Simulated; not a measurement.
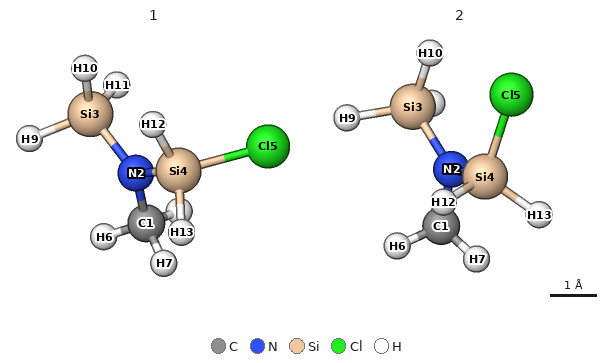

Two geometries of CH8ClNSi2, drawn at one scale. One is the start of a relaxation, the other its converged end. The picture is a ball-and-stick view, seen from a free direction.

The calculation used RKS PBE0-D4/def2-TZVP. (force threshold 0.005 eV/Å; at most 150 steps)

> Which one is relaxed?

Structure 1 is the relaxed one. The start comes from GFN2-xTB. The energy falls by 0.215 eV in 25 geometry steps. Largest force component: 0.94 eV/Å at the start, 0.0049 eV/Å at the end. The atom that moves furthest after the best rigid fit is the Cl atom (2.06 Å). Largest moves by element: Cl 2.06 Å, H 1.74 Å, Si 0.45 Å, C 0.27 Å, N 0.25 Å. Near-neighbour distances that change, for instance: Cl–Si 2.001 → 2.067 Å, H–Si 1.453 → 1.483 Å, N–Si 1.727 → 1.707 Å, H–Si 1.469 → 1.488 Å. Among the angles between lasting bonds that change: N–Si–H 105.6° → 111.6°, Si–N–Si 128.7° → 124.6°, N–Si–H 112.5° → 109.2°. Among other motions, groups turn about N–Si by about 80°, C–N by about 45°. The run took of the order of 4 core-minutes on a shared host.
